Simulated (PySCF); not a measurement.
# Geometry relaxation of C₃H₇NOSi

The run: geometry relaxation of C₃H₇NOSi. Method and program: PBE0-D3(BJ)/def2-SVP geometry optimisation, gas phase (PySCF 2.14.0).

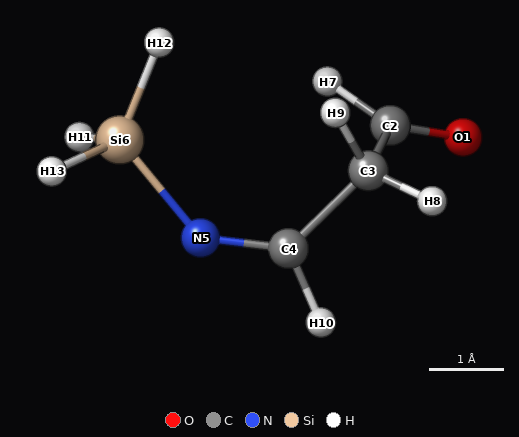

Fig. 1: The starting structure (ball-and-stick view, seen at a tilt; atoms are numbered from 1 in the order of the input). Bond lengths as drawn: C–C 1.51 to 1.54 Å, C–H 1.06 to 1.12 Å, C–N 1.21 Å, C–O 1.18 Å, H–Si 1.45 to 1.47 Å and N–Si 1.73 Å.

Key numbers

```json
{"quantity": "outcome", "value": "converged"}
{"quantity": "total energy", "value": "−537.291141 hartree"}
{"quantity": "dipole moment", "value": "1.55 D"}
{"quantity": "point group", "value": "C1"}
{"quantity": "hardware", "value": "1 CPU thread, shared host"}
{"quantity": "wall time", "value": "70 s"}
{"quantity": "peak memory", "value": "0.5 GiB"}
```

The input
```
{"job": {"xc": "PBE0", "basis": "def2-SVP", "d3": "d3bj", "grid": 1, "shake": 0.01, "kind": "geom"}, "charge": 0, "multiplicity": 1}
O     -2.729910     0.306890     1.238910
C     -1.624350     0.465930     0.869110
C     -1.182260     0.469940    -0.570910
C     -0.383650    -0.825880    -0.776630
N      0.771480    -1.061920    -0.506800
Si     2.089550    -0.177100     0.178180
H     -0.772120     0.571230     1.588120
H     -2.004720     0.542360    -1.234980
H     -0.477850     1.310160    -0.696120
H     -1.024940    -1.641020    -1.170070
H      2.350560    -0.902920     1.430890
H      1.888210     1.245990     0.479880
H      3.105820    -0.320540    -0.839900
```

The first line tells a small driver script what to run in PySCF; the rest is the geometry in Å.

Run as:
```bash
OMP_NUM_THREADS=1 python <driver script> task.json out
```

What the program printed
```
step   0  E = -537.28133847  max force = 0.086245
step   1  E = -537.29034035  max force = 0.017022
step   2  E = -537.29072132  max force = 0.004820
step   3  E = -537.29054510  max force = 0.012183
step   4  E = -537.29098930  max force = 0.001536
step   5  E = -537.29097621  max force = 0.002076
step   6  E = -537.29102444  max force = 0.000829
step   7  E = -537.29106703  max force = 0.000430
step   8  E = -537.29110551  max force = 0.000380
step   9  E = -537.29112734  max force = 0.000678
step  10  E = -537.29113778  max force = 0.000613
step  11  E = -537.29114114  max force = 0.000249
optimisation converged
```

Trajectory as extended XYZ (Å, eV, eV/Å), 8 of the 12 frames kept, from step=0 to step=11
```
13
Properties=species:S:1:pos:R:3:forces:R:3 step=0 energy=-14620.16990
O    -2.7299    0.3069    1.2389   -2.0641  -0.2160   0.7172
C    -1.6243    0.4659    0.8691    1.6837   0.1758  -0.6803
C    -1.1823    0.4699   -0.5709    1.9121  -0.1794   0.9342
C    -0.3836   -0.8259   -0.7766   -4.4349   0.6427  -1.1132
N     0.7715   -1.0619   -0.5068    3.4366  -0.6395   0.8783
Si    2.0896   -0.1771    0.1782   -0.3488  -0.4422   0.1186
H    -0.7721    0.5712    1.5881    0.1024   0.0426   0.1345
H    -2.0047    0.5424   -1.2350   -1.1502   0.0608  -0.8435
H    -0.4778    1.3102   -0.6961   -0.1471   0.0838  -0.0986
H    -1.0249   -1.6410   -1.1701   -0.0829  -0.0843  -0.1009
H     2.3506   -0.9029    1.4309    0.3247  -0.0762   0.3270
H     1.8882    1.2460    0.4799   -0.1238   0.6213   0.1269
H     3.1058   -0.3205   -0.8399    0.8922   0.0106  -0.4003
13
Properties=species:S:1:pos:R:3:forces:R:3 step=2 energy=-14620.42522
O    -2.5224    0.1576    1.3526    0.0445   0.0250   0.2409
C    -1.3661    0.2752    1.0598   -0.2410   0.0031  -0.2479
C    -0.8814    0.2984   -0.3740    0.1403   0.0167  -0.0450
C    -0.1499   -0.9958   -0.6621    0.2204   0.0235   0.0424
N     1.0609   -1.2559   -0.4172   -0.1655  -0.0960  -0.1075
Si    2.4049   -0.3623    0.2304    0.0586   0.0780   0.0404
H    -0.5569    0.3529    1.8329   -0.0420  -0.0336   0.0048
H    -1.7517    0.4158   -1.0366    0.0275  -0.0118   0.0740
H    -0.1929    1.1505   -0.4944    0.0135   0.0003  -0.0158
H    -0.7868   -1.7954   -1.0879   -0.0352  -0.0062   0.0121
H     2.8236   -1.0435    1.4886   -0.0194   0.0016   0.0086
H     2.1329    1.0846    0.5420    0.0112  -0.0079   0.0043
H     3.5129   -0.4338   -0.7636   -0.0129   0.0072  -0.0113
13
Properties=species:S:1:pos:R:3:forces:R:3 step=3 energy=-14620.42043
O    -2.5282    0.2103    1.3878   -0.1750  -0.0236  -0.2276
C    -1.3826    0.2775    1.0495    0.4179   0.1497   0.1976
C    -0.8652    0.2902   -0.3772    0.0734  -0.0906   0.2670
C    -0.1333   -1.0110   -0.6555   -0.6265   0.0675  -0.2434
N     1.0710   -1.2758   -0.4285    0.3533  -0.0873   0.0769
Si    2.3938   -0.3550    0.2282    0.1288  -0.0159   0.0783
H    -0.5672    0.3320    1.8175    0.0584  -0.0537   0.0198
H    -1.7247    0.4213   -1.0341   -0.1936  -0.0262  -0.2943
H    -0.1613    1.1318   -0.4943   -0.0855   0.0068   0.0833
H    -0.7794   -1.8053   -1.0841   -0.0031   0.0197   0.0526
H     2.8123   -1.0531    1.4778    0.0263   0.0271  -0.0080
H     2.1035    1.0806    0.5628   -0.0211   0.0166  -0.0010
H     3.4883   -0.3952   -0.7793    0.0467   0.0098  -0.0012
13
Properties=species:S:1:pos:R:3:forces:R:3 step=5 energy=-14620.43216
O    -2.5446    0.2021    1.3594    0.0008   0.0225   0.0262
C    -1.3883    0.2804    1.0554   -0.0201  -0.0026  -0.0253
C    -0.8797    0.2966   -0.3711    0.1068   0.0060   0.0340
C    -0.1389   -0.9952   -0.6529   -0.0665  -0.0967  -0.0566
N     1.0707   -1.2684   -0.4249   -0.0062   0.0695   0.0078
Si    2.4158   -0.3655    0.2233   -0.0052   0.0292   0.0068
H    -0.5808    0.3257    1.8330   -0.0055  -0.0180  -0.0049
H    -1.7417    0.4129   -1.0429    0.0222  -0.0207   0.0013
H    -0.1913    1.1499   -0.4818   -0.0017   0.0276   0.0073
H    -0.7853   -1.7930   -1.0697   -0.0196  -0.0108   0.0035
H     2.8377   -1.0521    1.4771    0.0001  -0.0029   0.0000
H     2.1382    1.0768    0.5468   -0.0024  -0.0003  -0.0011
H     3.5152   -0.4220   -0.7810   -0.0026  -0.0028   0.0010
13
Properties=species:S:1:pos:R:3:forces:R:3 step=6 energy=-14620.43347
O    -2.5359    0.2097    1.3635    0.0007   0.0223   0.0140
C    -1.3801    0.2794    1.0558   -0.0142  -0.0030  -0.0145
C    -0.8732    0.2945   -0.3713    0.0426  -0.0045   0.0127
C    -0.1423   -1.0018   -0.6571   -0.0317  -0.0183  -0.0171
N     1.0674   -1.2717   -0.4267    0.0120   0.0102  -0.0076
Si    2.4068   -0.3619    0.2241   -0.0027   0.0168   0.0041
H    -0.5704    0.3168    1.8316   -0.0012  -0.0180  -0.0019
H    -1.7350    0.4184   -1.0416    0.0108  -0.0108  -0.0011
H    -0.1787    1.1433   -0.4809   -0.0077   0.0163   0.0046
H    -0.7908   -1.7977   -1.0748   -0.0061  -0.0059   0.0073
H     2.8284   -1.0455    1.4798    0.0000  -0.0018   0.0000
H     2.1217    1.0794    0.5454   -0.0009  -0.0012  -0.0012
H     3.5090   -0.4146   -0.7772   -0.0018  -0.0022   0.0008
13
Properties=species:S:1:pos:R:3:forces:R:3 step=8 energy=-14620.43568
O    -2.5435    0.2831    1.3594    0.0040   0.0109  -0.0003
C    -1.3832    0.2772    1.0610   -0.0058  -0.0064   0.0091
C    -0.8601    0.2910   -0.3599   -0.0164  -0.0135  -0.0194
C    -0.1442   -1.0107   -0.6534    0.0144   0.0177   0.0157
N     1.0674   -1.2853   -0.4341    0.0113   0.0176   0.0029
Si    2.4020   -0.3585    0.2097   -0.0165  -0.0196  -0.0096
H    -0.5801    0.2429    1.8437    0.0012  -0.0095   0.0001
H    -1.7115    0.4354   -1.0395    0.0007   0.0019   0.0049
H    -0.1547    1.1334   -0.4512   -0.0053   0.0039  -0.0031
H    -0.8017   -1.8032   -1.0634    0.0041  -0.0006   0.0006
H     2.8286   -1.0294    1.4706    0.0035  -0.0012  -0.0005
H     2.1048    1.0823    0.5203    0.0020   0.0004  -0.0014
H     3.5031   -0.4101   -0.7924    0.0027  -0.0018   0.0010
13
Properties=species:S:1:pos:R:3:forces:R:3 step=9 energy=-14620.43627
O    -2.5503    0.3169    1.3597    0.0058   0.0024  -0.0051
C    -1.3898    0.2738    1.0654   -0.0047   0.0040   0.0140
C    -0.8596    0.2905   -0.3530   -0.0151  -0.0085  -0.0176
C    -0.1444   -1.0098   -0.6499    0.0302  -0.0052   0.0109
N     1.0684   -1.2859   -0.4370   -0.0066   0.0348   0.0067
Si    2.4059   -0.3578    0.1999   -0.0142  -0.0237  -0.0094
H    -0.5914    0.2028    1.8505    0.0011  -0.0075   0.0006
H    -1.7067    0.4418   -1.0365   -0.0018   0.0019   0.0069
H    -0.1531    1.1332   -0.4353   -0.0019   0.0011  -0.0022
H    -0.8037   -1.8027   -1.0564    0.0021   0.0003  -0.0034
H     2.8338   -1.0226    1.4635    0.0017  -0.0007  -0.0004
H     2.1121    1.0853    0.5028    0.0017   0.0015  -0.0010
H     3.5057   -0.4173   -0.8032    0.0015  -0.0004   0.0000
13
Properties=species:S:1:pos:R:3:forces:R:3 step=11 energy=-14620.43665
O    -2.5541    0.3441    1.3692    0.0006  -0.0021  -0.0002
C    -1.3958    0.2672    1.0737    0.0033   0.0061   0.0003
C    -0.8660    0.2894   -0.3453   -0.0013   0.0004   0.0046
C    -0.1450   -1.0054   -0.6488    0.0101  -0.0128  -0.0027
N     1.0696   -1.2764   -0.4417   -0.0096   0.0126   0.0028
Si    2.4131   -0.3554    0.1882    0.0024  -0.0044  -0.0005
H    -0.5994    0.1600    1.8569   -0.0001  -0.0024   0.0003
H    -1.7138    0.4443   -1.0271   -0.0022  -0.0021   0.0021
H    -0.1626    1.1355   -0.4222    0.0002   0.0005  -0.0004
H    -0.8014   -1.8010   -1.0547   -0.0008   0.0016  -0.0051
H     2.8391   -1.0174    1.4542   -0.0017   0.0003  -0.0003
H     2.1316    1.0917    0.4839    0.0000   0.0008   0.0002
H     3.5117   -0.4285   -0.8155   -0.0010   0.0015  -0.0011
```

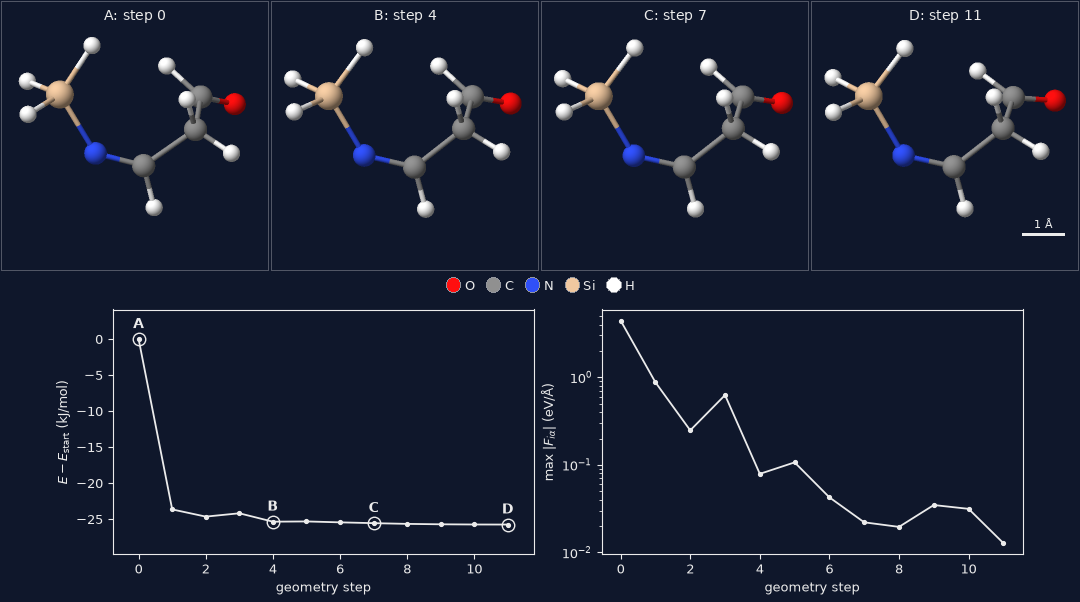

Fig. 2: Frames of the relaxation (ball-and-stick view, seen at a tilt) above the curves, on which the letters mark them (steps are counted from 0).

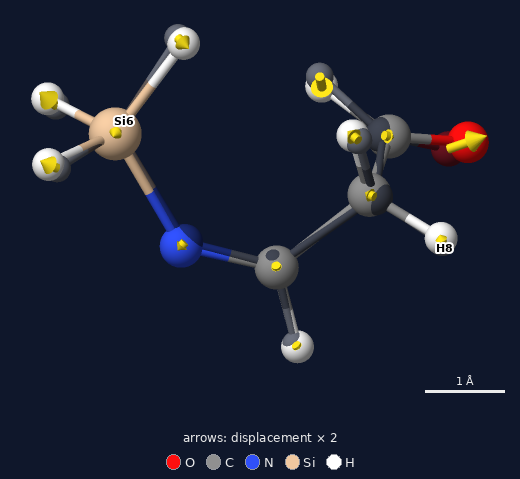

Fig. 3: Start (faint) and end (solid) with the displacements as yellow arrows, magnified 2 times (ball-and-stick view, seen at a tilt). The two geometries are laid on each other by the best rigid fit. The largest move after the best rigid fit is that of O1, 0.29 Å. Largest moves by element: O 0.29 Å, H 0.28 Å, C 0.08 Å, N 0.07 Å, Si 0.07 Å. Distances before and after: C4–N5 1.209 → 1.262 Å, Si6–H13 1.446 → 1.490 Å, C3–H8 1.060 → 1.099 Å, Si6–H12 1.469 → 1.504 Å. Among the angles that change: N5–Si6–H13 101.9° → 107.4°, H11–Si6–H13 115.2° → 109.9°, N5–Si6–H11 102.7° → 107.0°. Over 11 geometry steps the energy falls by 25.7 kJ/mol. The largest force component goes from 4.4 to 0.013 eV/Å. (Atoms are counted from 1 in the order of the input.)

Hardware: one thread of Arm Neoverse V1. The machine was shared with other jobs.
